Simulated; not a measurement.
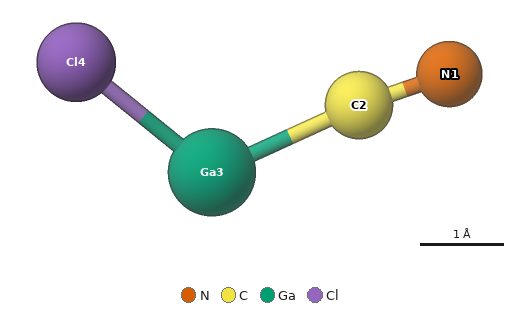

Fig. 1: The structure as given in the input (ball-and-stick view, seen at a tilt; atoms are numbered from 1 in the order of the input). Sticks mark near contacts. Bond lengths as drawn: Cl–Ga 2.15 Å, C–Ga 1.97 Å and C–N 1.16 Å.

**CClGaN: single-point calculation**

CClGaN, multiplicity 2, computed with PBE/def2-SVP, UKS.

The geometry was optimised with PBE0/def2-SVP.

What the program printed
```
Functional definition: PBE
  name "PBE"
  parameter kappa = 0.804
  parameter beta = 0.06672455060314922
  exchange = pbe_x(kappa = kappa, mu = beta*pi^2/3)
  correlation = pbe_c(beta = beta)
880 factors; their error is unknown
mean field evaluation 1: about -67391.7519 eV, gradient 3.9e1 eV
mean field evaluation 2: about -67261.1200 eV, gradient 1.3e2 eV
mean field evaluation 4: about -67397.4591 eV, gradient 2.0e1 eV
mean field evaluation 8: about -67399.0316 eV, gradient 1.3e-1 eV
mean field evaluation 16: about -67398.9837 eV, gradient 2.7e-4 eV
mean field -67398.98372339 eV, -2476.8669671624 hartree, gradient 8.2e-6 eV, S^2 0.751757; 0 other end points of the search recorded, 0 dependent functions left out
reference -67398.98375397 eV, -2476.8669682863 hartree; 31, 30 occupied and 47, 48 virtual orbitals, 880 factors
Total energy: -67398.98375397 eV, -2476.8669682863 hartree
```

This output came from the following input.

The input
```yaml
crystal:
  periodic: [false, false, false]
  atoms:
    - {symbol: N, position_ang: [0.902557, -1.349522, 1.927829]}
    - {symbol: C, position_ang: [0.525861, -0.692482, 1.046228]}
    - {symbol: Ga, position_ang: [-0.235447, 0.273566, -0.486219]}
    - {symbol: Cl, position_ang: [0.592430, 2.221038, -0.886138]}
basis:
  gaussian: {orbitals: def2-SVP}
magnetization: {spin_polarized: true, initial_magnetization: 1}
hamiltonian: {xc: {name: PBE}}
```

Launch command:
```bash
dft run job.yaml --threads 1 --pin off --max-ram 3480MiB --events-out events.jsonl --progress --plain --runs-dir runs
```

Key numbers

```csv
quantity,value
outcome,converged
total energy,−2476.866968 hartree
basis functions,78
⟨S²⟩,0.752
SCF solution under orbital rotations,stable
hardware,"1 thread of Arm Neoverse V2, 112 GiB of memory available, shared host"
wall time,2.6 s
peak memory,0.12 GiB
```
